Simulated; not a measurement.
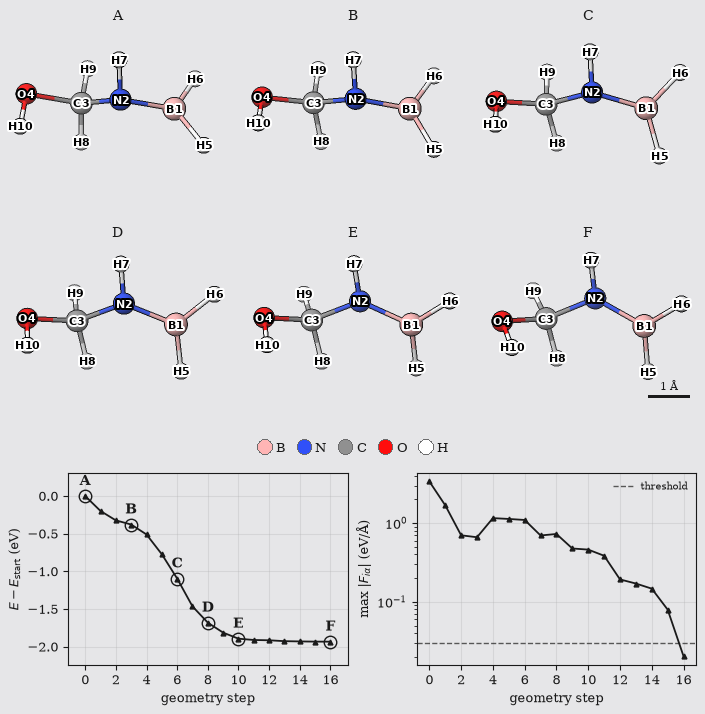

Frames of a relaxation of CH6BNO (coarse preliminary run), marked on the history of the run. The picture is a ball-and-stick view, seen from a free direction.

The start comes from a force field.

Level of theory: RKS PBE-D4/def2-SVP.

Input file:
```yaml
crystal:
  periodic: [false, false, false]
  atoms:
    - {symbol: B, position_ang: [-1.195900, 0.894700, -0.482800]}
    - {symbol: N, position_ang: [0.226000, 0.548300, -0.386700]}
    - {symbol: C, position_ang: [0.334500, -0.679500, 0.381200]}
    - {symbol: O, position_ang: [1.793300, -1.027800, 0.475000]}
    - {symbol: H, position_ang: [-1.746500, 1.034600, -1.575200]}
    - {symbol: H, position_ang: [-1.877300, 1.180900, 0.477100]}
    - {symbol: H, position_ang: [0.735700, 1.323100, 0.139400]}
    - {symbol: H, position_ang: [-0.167800, -1.495500, -0.085400]}
    - {symbol: H, position_ang: [-0.014200, -0.516200, 1.471700]}
    - {symbol: H, position_ang: [1.995300, -1.313700, -0.411300]}
basis:
  gaussian: {orbitals: def2-SVP}
hamiltonian: {xc: pbe, dispersion: d4}
relax: {f_tol: 0.03, max_steps: 200}
```

Launched with:
```bash
dft run in.yaml --threads 2 --pin off --events-out ev --progress --plain --max-ram 4352MiB
```

> What happens along the run?

After 16 geometry steps the energy has fallen by 1.932 eV. The largest force component goes from 3.4 to 0.02 eV/Å. The atom that moves furthest after the best rigid fit is H6 (1.60 Å). By element the largest moves are H 1.60 Å, N 0.73 Å, O 0.35 Å, C 0.18 Å, B 0.15 Å. Among the contacts that change: C3–O4 1.503 → 1.406 Å, B1–N2 1.467 → 1.399 Å, C3–H8 1.066 → 1.115 Å, C3–H9 1.156 → 1.111 Å. Among the angles between lasting bonds that change: B1–N2–C3 107.9° → 127.0°, B1–N2–H7 108.9° → 120.2°, H5–B1–H6 115.1° → 122.3°. From step 0 to 3: H10 moves most (0.24 Å), energy −0.378 eV. From step 3 to 6: H6 moves most (0.58 Å), energy −0.717 eV. From step 6 to 8: H atoms move most (0.37 Å), energy −0.585 eV. From step 8 to 10: H6 moves most (0.39 Å), energy −0.212 eV. From step 10 to 16: H10 moves most (0.26 Å), energy −0.040 eV.

| step | E − E(0), eV | largest force component, eV/Å |
| --- | --- | --- |
| 0 | 0.0000 | 3.3834 |
| 1 | -0.1983 | 1.6845 |
| 2 | -0.3228 | 0.7006 |
| 3 | -0.3780 | 0.6619 |
| 4 | -0.5098 | 1.1580 |
| 5 | -0.7726 | 1.1304 |
| 6 | -1.0950 | 1.0973 |
| 7 | -1.4645 | 0.6970 |
| 8 | -1.6804 | 0.7282 |
| 9 | -1.8126 | 0.4763 |
| 10 | -1.8928 | 0.4609 |
| 11 | -1.9101 | 0.3850 |
| 12 | -1.9140 | 0.1927 |
| 13 | -1.9257 | 0.1708 |
| 14 | -1.9293 | 0.1471 |
| 15 | -1.9317 | 0.0796 |
| 16 | -1.9325 | 0.0203 |

Time and hardware: the run behind this (10 atoms in its input) took 26 s of wall time on 2 threads of Arm Neoverse V1. The host was shared, so the time is rough. The program was a development build.
